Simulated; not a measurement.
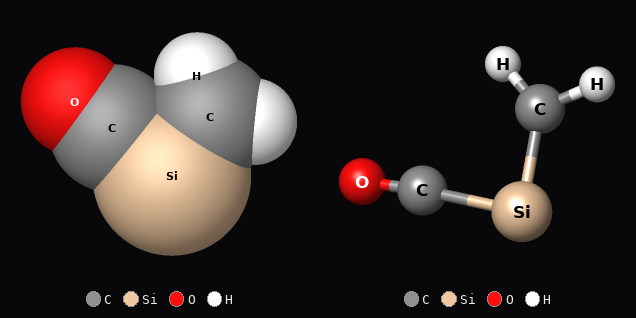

Both panels show the same species.

**Give the formula.**

C2H2OSi, 6 atoms: 2 carbon, 2 hydrogen, 1 oxygen and 1 silicon.

**What is the point group of this geometry?**

Cs.

More results for the same structure follow; atom numbers are the same in all pictures, views and colours differ. The geometry was computed by an optimisation with PBE0-D4/def2-TZVP. No frequency run is at hand to confirm it as a minimum.

**Dipole moment**

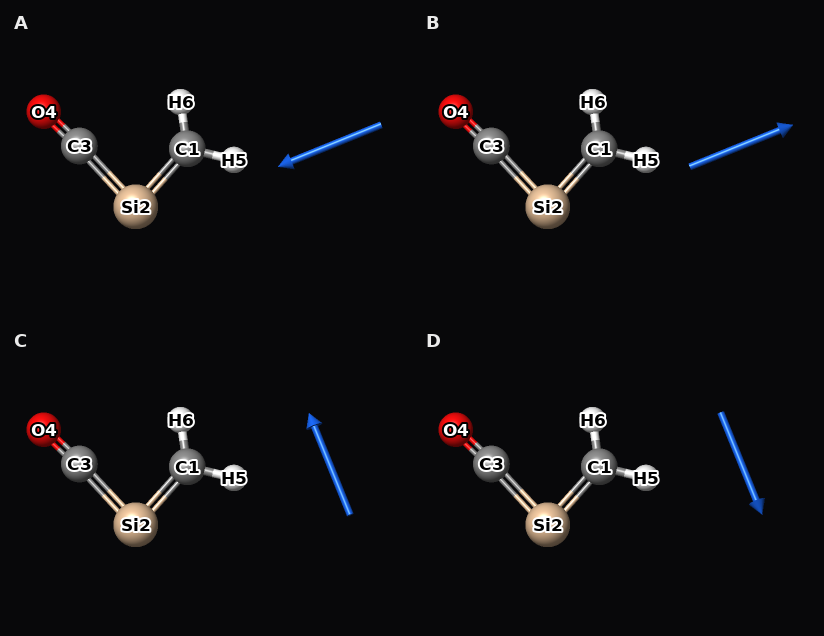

The same molecule four times, each with an arrow. No frequency run is at hand to confirm it as a minimum. Method: RKS PBE0-D4/def2-TZVP.

**Which arrow points along the dipole moment, from the negative to the positive end?**

C. The dipole moment is 0.81 D; it points from the side of Si2 to the side of O4 (the outermost atoms at the two ends).

**Electronic properties**

No frequency run is at hand to confirm it as a minimum. Level of theory: RKS PBE0-D4/def2-TZVPP.

**What is the HOMO energy (Kohn–Sham orbital)?**

−6.85 eV.

**What is the HOMO–LUMO gap?**

4.44 eV.

**Charges**

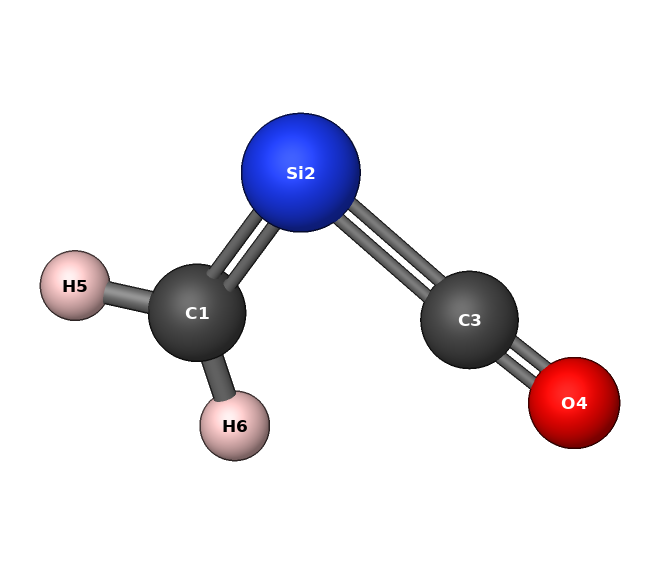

The questions are on Mulliken charges. No frequency run is at hand to confirm it as a minimum. Method: RKS PBE0-D4/def2-TZVP.

Give the Mulliken charges atom by atom.

```
atom  value (e)
  C1      −0.43
 Si2       0.01
  C3       0.16
  O4      −0.03
  H5       0.14
  H6       0.14
```

Mulliken values depend strongly on the basis set and can even reverse the polarity of a bond.

Wall times with 6 atoms in the input: PBE0-D4/def2-TZVPP, 1.4 s; PBE0-D4/def2-TZVP relaxation, 28 s. They ran on 2 threads of Intel Xeon 6975P-C. Launch command: `dft run in.yaml --threads 2 --pin off --events-out ev --progress --plain --max-ram 4352MiB`. Each time covers all that its run computed. The hosts were shared, so the times are rough. The program was a development build.
